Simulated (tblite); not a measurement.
# C5H15PSi2: the cost of one run

Programs: tblite 0.8.0 and PySCF 2.14.0, with density-fitted response routines of our own. Each step states its level of theory. These are calculated values for one molecule in the gas phase, unless marked as measured. Atoms are numbered from 0 throughout.

## (1) Starting geometry

23 atoms, charge 0, multiplicity 1; geometry from: force field or distance geometry start.

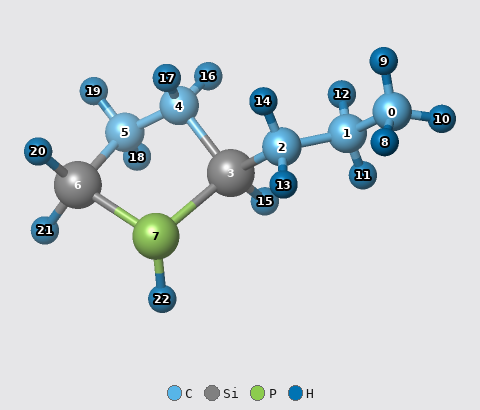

The starting geometry (carbon blue, silicon grey, phosphorus green, hydrogen blue), atoms numbered.

## (2) Geometry optimisation with GFN2-xTB

The job: settings as JSON, then the geometry in Å.

```
{"job": {"kind": "relax", "xc": "GFN2-xTB", "basis": "xTB"}, "charge": 0, "multiplicity": 1}
C     -3.750700     0.468800     0.234300
C     -2.463900    -0.292500     0.127200
C     -1.290700     0.589900    -0.255900
Si     0.226500    -0.429900    -0.358100
C      1.238600    -0.159400     1.199300
C      2.634100    -0.610700     0.912700
Si     3.370300     0.431300    -0.442800
P      1.640400     0.483000    -1.823200
H     -3.800000     1.165800    -0.638000
H     -3.780100     0.991700     1.208500
H     -4.600400    -0.281300     0.166600
H     -2.494400    -1.127800    -0.576700
H     -2.223500    -0.727400     1.144400
H     -1.461700     1.061300    -1.241300
H     -1.169100     1.337500     0.565900
H     -0.029600    -1.842000    -0.634200
H      0.794400    -0.828900     1.973600
H      1.138100     0.875800     1.515700
H      2.745300    -1.673600     0.677900
H      3.234800    -0.426100     1.854700
H      3.776300     1.763400    -0.009900
H      4.410600    -0.341300    -1.102500
H      1.850200    -0.400400    -2.942300
```

Run with:

```bash
> OMP_NUM_THREADS=1 python probes_run.py task.json out
```

This one command runs all jobs of the session in turn.

Q: Estimate the wall time and peak memory of this first job on 1 thread of Arm Neoverse N1, shared host.

About 2.7 s, with a peak of 0.18 GiB.
